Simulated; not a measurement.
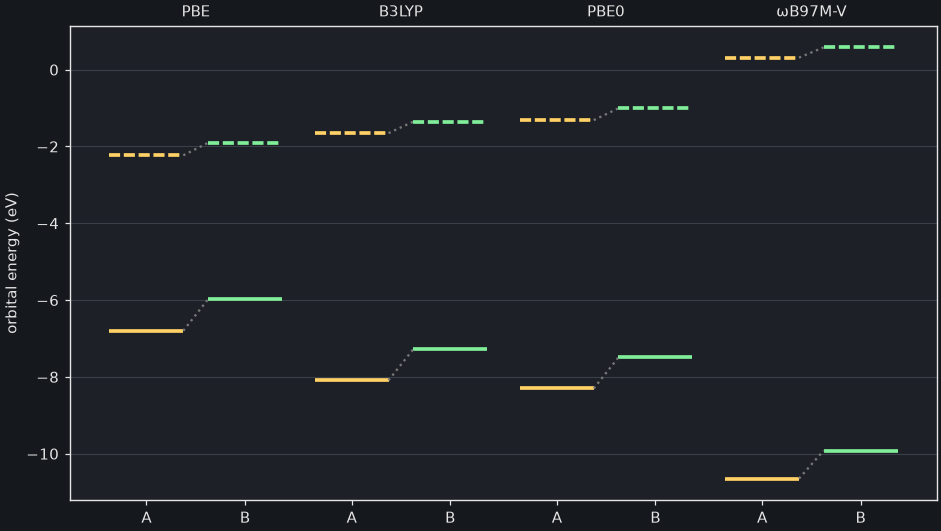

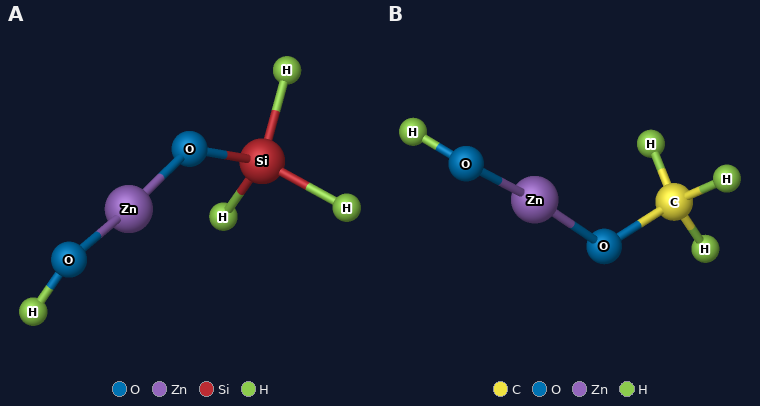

One change: A, ZnSiH₄O₂ (SMILES [OH][Zn][O][SiH3]), becomes B, CH₄O₂Zn (SMILES C[O][Zn][OH]). SiH₃ on O is replaced by CH₃. HOMO (solid) and LUMO (dashed) computed in def2-TZVPP at PBE0-D4/def2-TZVP geometries, both minima by their frequencies, gas phase. Empty levels above zero depend strongly on the basis.

### What does the change do to HOMO and LUMO?

PBE: the HOMO rises by 0.82 eV, the LUMO rises by 0.32 eV, and the separation goes from 4.57 to 4.08 eV. B3LYP: the HOMO rises by 0.80 eV, the LUMO rises by 0.30 eV, and the separation goes from 6.44 to 5.93 eV. PBE0: the HOMO rises by 0.81 eV, the LUMO rises by 0.31 eV, and the separation goes from 6.99 to 6.49 eV. ωB97M-V: the HOMO rises by 0.73 eV, the LUMO rises by 0.27 eV, and the separation goes from 10.96 to 10.50 eV.

### Do the functionals agree on the effect?

They agree on the direction for both levels; the HOMO shift lies between 0.73 and 0.82 eV and the LUMO shift between 0.27 and 0.32 eV, while the separations themselves differ by up to 6.4 eV between functionals.

Note: one conformer of each flexible molecule.
